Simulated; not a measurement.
# Run report: GeBH5O, molecular dynamics (part 1 of 3)

GeBH5O, computed with RHF/def2-SVP.

It belongs to a series of runs on one base structure; here: dynamics from the highest image of the converged band. Figures and captions count atoms from 1; the log counts them from 0 in places.

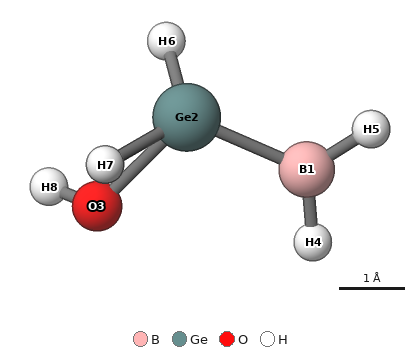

The structure as given in the input (ball-and-stick view, seen at a tilt; atoms are numbered from 1 in the order of the input). Sticks mark near contacts.

**Results in brief**

```json
{"quantity": "outcome", "value": "finished"}
{"quantity": "mean temperature over the second half", "value": "1714 K"}
{"quantity": "trajectory", "value": "200 steps, 100 fs"}
{"quantity": "ensemble", "value": "nve"}
{"quantity": "temperature in the input", "value": "100.0 K"}
{"quantity": "time step", "value": "0.5 fs"}
{"quantity": "potential energy (last step)", "value": "−59249.8989 eV"}
{"quantity": "mean-field energy (last step)", "value": "−59249.8989 eV"}
{"quantity": "largest force (length of the vector) (last step)", "value": "2.474 eV/Å"}
{"quantity": "hardware", "value": "1 thread of Arm Neoverse V2, 24 GiB of memory available, shared host"}
{"quantity": "wall time", "value": "3.9 min"}
{"quantity": "peak memory", "value": "0.15 GiB"}
```

**Remarks**

So short a trajectory is not equilibrated.

**The input**
```yaml
crystal:
  periodic: [false, false, false]
  atoms:
    - { symbol: B, position_ang: [-1.198312, 0.865071, -0.774251] }
    - { symbol: Ge, position_ang: [0.625829, 0.404147, 0.064241] }
    - { symbol: O, position_ang: [0.669055, -1.571432, 0.395378] }
    - { symbol: H, position_ang: [-1.991784, -0.000634, -1.005294] }
    - { symbol: H, position_ang: [-1.445434, 1.990526, -1.101953] }
    - { symbol: H, position_ang: [0.762946, 1.016644, 1.472175] }
    - { symbol: H, position_ang: [1.592467, -0.852223, -0.29614] }
    - { symbol: H, position_ang: [0.985222, -1.852099, 1.245853] }
basis:
  gaussian: { orbitals: def2-SVP }
hamiltonian:
  xc: hf
md:
  timestep: 0.5
  n_steps: 200
  ensemble: nve
  temperature: 100.0
  initial_velocities: maxwell_boltzmann
  seed: 6781
```

Launched with:
```bash
dft run input.yaml --threads 1 --pin off --max-ram 2048MiB --backend cpu --events-out ev --progress --plain --runs-dir out
```

**Output**
```
Engine: dft, aarch64-unknown-linux-gnu
Functional definition: HF
  exchange = exact_x
  correlation = 0
916 factors; integrals over basis functions are off by at most 3.9e-4 eV
mean field evaluation 1: about -59245.5126 eV, gradient 3.4e1 eV
mean field evaluation 2: about -59245.5511 eV, gradient 3.4e1 eV
mean field evaluation 4: about -59248.3280 eV, gradient 3.1e0 eV
mean field evaluation 8: about -59248.3837 eV, gradient 2.0e-1 eV
mean field evaluation 16: about -59240.2007 eV, gradient 1.4e1 eV
mean field -59248.38432911 eV, -2177.3379640974 hartree, gradient 2.1e-5 eV, S^2 0.000000; 0 other end points of the search recorded, 0 dependent functions left out
the calculation of the forces begins
reference -59248.38432911 eV, -2177.3379640974 hartree; 25, 25 occupied and 60, 60 virtual orbitals, 916 factors
md step     0: t =     0.00 fs  T =   100.0 K  F+E_penalty+E_count = -59248.38432911 eV  E_kin = 0.077556 eV  conserved = -59248.30677311 eV  (44 SCF iters)
these checks for a lower state are left out or cut short: starts, cluster_reference, orbital_swaps, neighbouring_geometries, increment
916 factors; integrals over basis functions are off by at most 3.9e-4 eV
mean field -59248.38318925 eV, -2177.3379222085 hartree, gradient 1.3e-5 eV, S^2 0.000000; 0 other end points of the search recorded, 0 dependent functions left out
the calculation of the forces begins
reference -59248.38318925 eV, -2177.3379222085 hartree; 25, 25 occupied and 60, 60 virtual orbitals, 916 factors
md step     1: t =     0.50 fs  T =    98.6 K  F+E_penalty+E_count = -59248.38318925 eV  E_kin = 0.076442 eV  conserved = -59248.30674742 eV  (30 SCF iters)
[... from here on the SCF iterations and repeated set-up lines of each step are left out, up to the last step ...]
md step     2: t =     1.00 fs  T =    94.5 K  F+E_penalty+E_count = -59248.37996568 eV  E_kin = 0.073280 eV  conserved = -59248.30668525 eV  (31 SCF iters)
md step     3: t =     1.50 fs  T =    89.0 K  F+E_penalty+E_count = -59248.37562719 eV  E_kin = 0.069014 eV  conserved = -59248.30661358 eV  (31 SCF iters)
md step     4: t =     2.00 fs  T =    83.5 K  F+E_penalty+E_count = -59248.37129715 eV  E_kin = 0.064738 eV  conserved = -59248.30655961 eV  (31 SCF iters)
md step     5: t =     2.50 fs  T =    79.0 K  F+E_penalty+E_count = -59248.36782368 eV  E_kin = 0.061283 eV  conserved = -59248.30654046 eV  (30 SCF iters)
md step     6: t =     3.00 fs  T =    76.0 K  F+E_penalty+E_count = -59248.36551468 eV  E_kin = 0.058959 eV  conserved = -59248.30655589 eV  (30 SCF iters)
md step     7: t =     3.50 fs  T =    74.2 K  F+E_penalty+E_count = -59248.36414383 eV  E_kin = 0.057555 eV  conserved = -59248.30658870 eV  (32 SCF iters)
md step     8: t =     4.00 fs  T =    73.0 K  F+E_penalty+E_count = -59248.36322029 eV  E_kin = 0.056608 eV  conserved = -59248.30661231 eV  (31 SCF iters)
md step     9: t =     4.50 fs  T =    71.9 K  F+E_penalty+E_count = -59248.36240001 eV  E_kin = 0.055796 eV  conserved = -59248.30660372 eV  (31 SCF iters)
md step    10: t =     5.00 fs  T =    71.3 K  F+E_penalty+E_count = -59248.36183663 eV  E_kin = 0.055281 eV  conserved = -59248.30655568 eV  (31 SCF iters)
md step    11: t =     5.50 fs  T =    72.0 K  F+E_penalty+E_count = -59248.36229042 eV  E_kin = 0.055811 eV  conserved = -59248.30647907 eV  (31 SCF iters)
md step    12: t =     6.00 fs  T =    75.5 K  F+E_penalty+E_count = -59248.36496486 eV  E_kin = 0.058573 eV  conserved = -59248.30639152 eV  (30 SCF iters)
md step    13: t =     6.50 fs  T =    83.7 K  F+E_penalty+E_count = -59248.37124931 eV  E_kin = 0.064951 eV  conserved = -59248.30629819 eV  (38 SCF iters)
md step    14: t =     7.00 fs  T =    98.6 K  F+E_penalty+E_count = -59248.38265257 eV  E_kin = 0.076472 eV  conserved = -59248.30618043 eV  (38 SCF iters)
md step    15: t =     7.50 fs  T =   122.6 K  F+E_penalty+E_count = -59248.40109877 eV  E_kin = 0.095097 eV  conserved = -59248.30600191 eV  (38 SCF iters)
md step    16: t =     8.00 fs  T =   159.6 K  F+E_penalty+E_count = -59248.42949893 eV  E_kin = 0.123771 eV  conserved = -59248.30572751 eV  (38 SCF iters)
md step    17: t =     8.50 fs  T =   215.3 K  F+E_penalty+E_count = -59248.47230925 eV  E_kin = 0.166959 eV  conserved = -59248.30535060 eV  (37 SCF iters)
md step    18: t =     9.00 fs  T =   297.6 K  F+E_penalty+E_count = -59248.53569682 eV  E_kin = 0.230776 eV  conserved = -59248.30492086 eV  (35 SCF iters)
md step    19: t =     9.50 fs  T =   415.5 K  F+E_penalty+E_count = -59248.62686389 eV  E_kin = 0.322263 eV  conserved = -59248.30460084 eV  (36 SCF iters)
md step    20: t =    10.00 fs  T =   576.3 K  F+E_penalty+E_count = -59248.75173560 eV  E_kin = 0.446972 eV  conserved = -59248.30476319 eV  (37 SCF iters)
md step    21: t =    10.50 fs  T =   778.3 K  F+E_penalty+E_count = -59248.90968942 eV  E_kin = 0.603606 eV  conserved = -59248.30608370 eV  (37 SCF iters)
md step    22: t =    11.00 fs  T =   999.2 K  F+E_penalty+E_count = -59249.08431361 eV  E_kin = 0.774944 eV  conserved = -59248.30936941 eV  (36 SCF iters)
md step    23: t =    11.50 fs  T =  1185.1 K  F+E_penalty+E_count = -59249.23356344 eV  E_kin = 0.919083 eV  conserved = -59248.31448031 eV  (36 SCF iters)
md step    24: t =    12.00 fs  T =  1261.0 K  F+E_penalty+E_count = -59249.29592320 eV  E_kin = 0.977977 eV  conserved = -59248.31794648 eV  (37 SCF iters)
md step    25: t =    12.50 fs  T =  1200.2 K  F+E_penalty+E_count = -59249.24362252 eV  E_kin = 0.930856 eV  conserved = -59248.31276671 eV  (37 SCF iters)
md step    26: t =    13.00 fs  T =  1123.2 K  F+E_penalty+E_count = -59249.17088818 eV  E_kin = 0.871091 eV  conserved = -59248.29979764 eV  (35 SCF iters)
md step    27: t =    13.50 fs  T =  1239.2 K  F+E_penalty+E_count = -59249.25860512 eV  E_kin = 0.961076 eV  conserved = -59248.29752936 eV  (35 SCF iters)
md step    28: t =    14.00 fs  T =  1575.5 K  F+E_penalty+E_count = -59249.53342320 eV  E_kin = 1.221917 eV  conserved = -59248.31150650 eV  (34 SCF iters)
md step    29: t =    14.50 fs  T =  1911.2 K  F+E_penalty+E_count = -59249.80443353 eV  E_kin = 1.482224 eV  conserved = -59248.32220969 eV  (35 SCF iters)
md step    30: t =    15.00 fs  T =  2047.8 K  F+E_penalty+E_count = -59249.90975726 eV  E_kin = 1.588205 eV  conserved = -59248.32155274 eV  (35 SCF iters)
md step    31: t =    15.50 fs  T =  1968.6 K  F+E_penalty+E_count = -59249.84259203 eV  E_kin = 1.526771 eV  conserved = -59248.31582117 eV  (35 SCF iters)
md step    32: t =    16.00 fs  T =  1764.4 K  F+E_penalty+E_count = -59249.67882532 eV  E_kin = 1.368372 eV  conserved = -59248.31045329 eV  (35 SCF iters)
md step    33: t =    16.50 fs  T =  1534.7 K  F+E_penalty+E_count = -59249.49718106 eV  E_kin = 1.190269 eV  conserved = -59248.30691204 eV  (35 SCF iters)
md step    34: t =    17.00 fs  T =  1350.7 K  F+E_penalty+E_count = -59249.35245687 eV  E_kin = 1.047537 eV  conserved = -59248.30491995 eV  (36 SCF iters)
md step    35: t =    17.50 fs  T =  1254.2 K  F+E_penalty+E_count = -59249.27666971 eV  E_kin = 0.972711 eV  conserved = -59248.30395883 eV  (36 SCF iters)
md step    36: t =    18.00 fs  T =  1266.1 K  F+E_penalty+E_count = -59249.28568382 eV  E_kin = 0.981958 eV  conserved = -59248.30372542 eV  (36 SCF iters)
md step    37: t =    18.50 fs  T =  1391.5 K  F+E_penalty+E_count = -59249.38338267 eV  E_kin = 1.079176 eV  conserved = -59248.30420663 eV  (35 SCF iters)
md step    38: t =    19.00 fs  T =  1619.5 K  F+E_penalty+E_count = -59249.56173572 eV  E_kin = 1.256044 eV  conserved = -59248.30569186 eV  (36 SCF iters)
md step    39: t =    19.50 fs  T =  1918.4 K  F+E_penalty+E_count = -59249.79655140 eV  E_kin = 1.487796 eV  conserved = -59248.30875569 eV  (35 SCF iters)
md step    40: t =    20.00 fs  T =  2225.1 K  F+E_penalty+E_count = -59250.03964219 eV  E_kin = 1.725673 eV  conserved = -59248.31396900 eV  (35 SCF iters)
md step    41: t =    20.50 fs  T =  2439.9 K  F+E_penalty+E_count = -59250.21294020 eV  E_kin = 1.892309 eV  conserved = -59248.32063088 eV  (35 SCF iters)
md step    42: t =    21.00 fs  T =  2450.9 K  F+E_penalty+E_count = -59250.22478326 eV  E_kin = 1.900840 eV  conserved = -59248.32394278 eV  (34 SCF iters)
md step    43: t =    21.50 fs  T =  2230.6 K  F+E_penalty+E_count = -59250.04510053 eV  E_kin = 1.729974 eV  conserved = -59248.31512648 eV  (34 SCF iters)
md step    44: t =    22.00 fs  T =  1959.7 K  F+E_penalty+E_count = -59249.81696230 eV  E_kin = 1.519861 eV  conserved = -59248.29710126 eV  (34 SCF iters)
md step    45: t =    22.50 fs  T =  1925.2 K  F+E_penalty+E_count = -59249.78797103 eV  E_kin = 1.493087 eV  conserved = -59248.29488427 eV  (34 SCF iters)
md step    46: t =    23.00 fs  T =  2160.8 K  F+E_penalty+E_count = -59249.98755508 eV  E_kin = 1.675853 eV  conserved = -59248.31170252 eV  (34 SCF iters)
md step    47: t =    23.50 fs  T =  2404.2 K  F+E_penalty+E_count = -59250.18698402 eV  E_kin = 1.864618 eV  conserved = -59248.32236618 eV  (36 SCF iters)
md step    48: t =    24.00 fs  T =  2447.0 K  F+E_penalty+E_count = -59250.21817186 eV  E_kin = 1.897776 eV  conserved = -59248.32039634 eV  (34 SCF iters)
md step    49: t =    24.50 fs  T =  2289.1 K  F+E_penalty+E_count = -59250.08936907 eV  E_kin = 1.775319 eV  conserved = -59248.31404994 eV  (35 SCF iters)
md step    50: t =    25.00 fs  T =  2033.3 K  F+E_penalty+E_count = -59249.88564543 eV  E_kin = 1.576922 eV  conserved = -59248.30872390 eV  (36 SCF iters)
md step    51: t =    25.50 fs  T =  1780.4 K  F+E_penalty+E_count = -59249.68624498 eV  E_kin = 1.380802 eV  conserved = -59248.30544322 eV  (40 SCF iters)
md step    52: t =    26.00 fs  T =  1597.7 K  F+E_penalty+E_count = -59249.54283997 eV  E_kin = 1.239098 eV  conserved = -59248.30374186 eV  (26 SCF iters)
md step    53: t =    26.50 fs  T =  1521.8 K  F+E_penalty+E_count = -59249.48332452 eV  E_kin = 1.180224 eV  conserved = -59248.30310051 eV  (26 SCF iters)
md step    54: t =    27.00 fs  T =  1566.7 K  F+E_penalty+E_count = -59249.51842610 eV  E_kin = 1.215097 eV  conserved = -59248.30332959 eV  (26 SCF iters)
md step    55: t =    27.50 fs  T =  1727.3 K  F+E_penalty+E_count = -59249.64425702 eV  E_kin = 1.339651 eV  conserved = -59248.30460638 eV  (27 SCF iters)
md step    56: t =    28.00 fs  T =  1975.7 K  F+E_penalty+E_count = -59249.83974536 eV  E_kin = 1.532289 eV  conserved = -59248.30745658 eV  (40 SCF iters)
md step    57: t =    28.50 fs  T =  2252.6 K  F+E_penalty+E_count = -59250.05954674 eV  E_kin = 1.747024 eV  conserved = -59248.31252265 eV  (37 SCF iters)
md step    58: t =    29.00 fs  T =  2459.7 K  F+E_penalty+E_count = -59250.22711984 eV  E_kin = 1.907658 eV  conserved = -59248.31946204 eV  (35 SCF iters)
md step    59: t =    29.50 fs  T =  2478.3 K  F+E_penalty+E_count = -59250.24618618 eV  E_kin = 1.922053 eV  conserved = -59248.32413347 eV  (33 SCF iters)
md step    60: t =    30.00 fs  T =  2258.0 K  F+E_penalty+E_count = -59250.06868083 eV  E_kin = 1.751196 eV  conserved = -59248.31748488 eV  (33 SCF iters)
md step    61: t =    30.50 fs  T =  1954.0 K  F+E_penalty+E_count = -59249.81473159 eV  E_kin = 1.515454 eV  conserved = -59248.29927759 eV  (33 SCF iters)
md step    62: t =    31.00 fs  T =  1868.7 K  F+E_penalty+E_count = -59249.74317138 eV  E_kin = 1.449297 eV  conserved = -59248.29387487 eV  (36 SCF iters)
md step    63: t =    31.50 fs  T =  2084.4 K  F+E_penalty+E_count = -59249.92672161 eV  E_kin = 1.616615 eV  conserved = -59248.31010635 eV  (34 SCF iters)
md step    64: t =    32.00 fs  T =  2348.1 K  F+E_penalty+E_count = -59250.14367393 eV  E_kin = 1.821119 eV  conserved = -59248.32255463 eV  (34 SCF iters)
md step    65: t =    32.50 fs  T =  2419.7 K  F+E_penalty+E_count = -59250.19810775 eV  E_kin = 1.876606 eV  conserved = -59248.32150161 eV  (36 SCF iters)
md step    66: t =    33.00 fs  T =  2275.5 K  F+E_penalty+E_count = -59250.07987202 eV  E_kin = 1.764810 eV  conserved = -59248.31506164 eV  (36 SCF iters)
md step    67: t =    33.50 fs  T =  2014.5 K  F+E_penalty+E_count = -59249.87174637 eV  E_kin = 1.562368 eV  conserved = -59248.30937873 eV  (36 SCF iters)
md step    68: t =    34.00 fs  T =  1741.8 K  F+E_penalty+E_count = -59249.65667630 eV  E_kin = 1.350880 eV  conserved = -59248.30579679 eV  (36 SCF iters)
md step    69: t =    34.50 fs  T =  1529.8 K  F+E_penalty+E_count = -59249.49037419 eV  E_kin = 1.186489 eV  conserved = -59248.30388483 eV  (38 SCF iters)
md step    70: t =    35.00 fs  T =  1419.3 K  F+E_penalty+E_count = -59249.40385373 eV  E_kin = 1.100759 eV  conserved = -59248.30309440 eV  (36 SCF iters)
md step    71: t =    35.50 fs  T =  1427.4 K  F+E_penalty+E_count = -59249.41024268 eV  E_kin = 1.107059 eV  conserved = -59248.30318378 eV  (38 SCF iters)
md step    72: t =    36.00 fs  T =  1552.1 K  F+E_penalty+E_count = -59249.50802973 eV  E_kin = 1.203771 eV  conserved = -59248.30425874 eV  (36 SCF iters)
md step    73: t =    36.50 fs  T =  1770.0 K  F+E_penalty+E_count = -59249.67952431 eV  E_kin = 1.372760 eV  conserved = -59248.30676413 eV  (38 SCF iters)
md step    74: t =    37.00 fs  T =  2028.8 K  F+E_penalty+E_count = -59249.88483537 eV  E_kin = 1.573481 eV  conserved = -59248.31135458 eV  (37 SCF iters)
md step    75: t =    37.50 fs  T =  2238.7 K  F+E_penalty+E_count = -59250.05433100 eV  E_kin = 1.736215 eV  conserved = -59248.31811556 eV  (36 SCF iters)
md step    76: t =    38.00 fs  T =  2280.8 K  F+E_penalty+E_count = -59250.09308110 eV  E_kin = 1.768900 eV  conserved = -59248.32418104 eV  (35 SCF iters)
md step    77: t =    38.50 fs  T =  2077.2 K  F+E_penalty+E_count = -59249.93209960 eV  E_kin = 1.611022 eV  conserved = -59248.32107802 eV  (34 SCF iters)
md step    78: t =    39.00 fs  T =  1734.1 K  F+E_penalty+E_count = -59249.64843143 eV  E_kin = 1.344884 eV  conserved = -59248.30354709 eV  (36 SCF iters)
md step    79: t =    39.50 fs  T =  1564.8 K  F+E_penalty+E_count = -59249.50534615 eV  E_kin = 1.213618 eV  conserved = -59248.29172785 eV  (35 SCF iters)
md step    80: t =    40.00 fs  T =  1751.1 K  F+E_penalty+E_count = -59249.66343469 eV  E_kin = 1.358113 eV  conserved = -59248.30532149 eV  (36 SCF iters)
md step    81: t =    40.50 fs  T =  2081.9 K  F+E_penalty+E_count = -59249.93657805 eV  E_kin = 1.614651 eV  conserved = -59248.32192743 eV  (36 SCF iters)
md step    82: t =    41.00 fs  T =  2252.7 K  F+E_penalty+E_count = -59250.07093008 eV  E_kin = 1.747139 eV  conserved = -59248.32379085 eV  (35 SCF iters)
md step    83: t =    41.50 fs  T =  2178.6 K  F+E_penalty+E_count = -59250.00705369 eV  E_kin = 1.689657 eV  conserved = -59248.31739663 eV  (35 SCF iters)
md step    84: t =    42.00 fs  T =  1946.2 K  F+E_penalty+E_count = -59249.82019822 eV  E_kin = 1.509416 eV  conserved = -59248.31078203 eV  (37 SCF iters)
md step    85: t =    42.50 fs  T =  1673.2 K  F+E_penalty+E_count = -59249.60407748 eV  E_kin = 1.297690 eV  conserved = -59248.30638722 eV  (36 SCF iters)
md step    86: t =    43.00 fs  T =  1446.4 K  F+E_penalty+E_count = -59249.42579222 eV  E_kin = 1.121808 eV  conserved = -59248.30398410 eV  (37 SCF iters)
```
